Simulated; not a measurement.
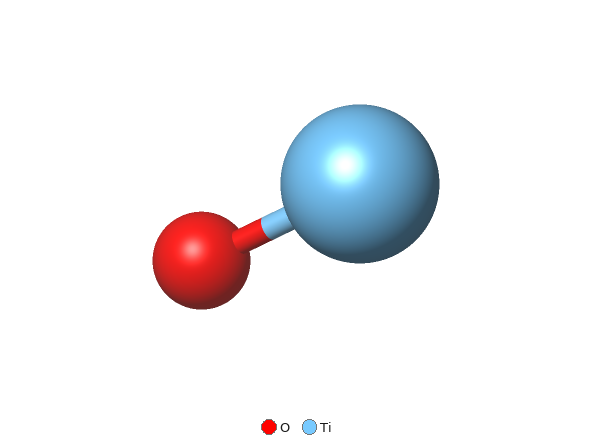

State: charge +1, doublet. Geometry: the geometry of the neutral molecule. Other spin states may lie lower. Level of theory: UHF-CCSD(T), frozen core/def2-QZVPP.

Give the T1 diagnostic at this level.

0.060.

Give the ⟨S²⟩ of the determinant at this level.

1.013.

The determinant isn't a pure spin state (⟨S²⟩ up to 1.01).

Cost: the CCSD(T)/def2-QZVPP run behind this (2 atoms in its input) took 17 s (wall time) on one NVIDIA H100 GPU, with 2 threads of AMD EPYC 7R13. The host and GPU were shared, and the program was a development build.
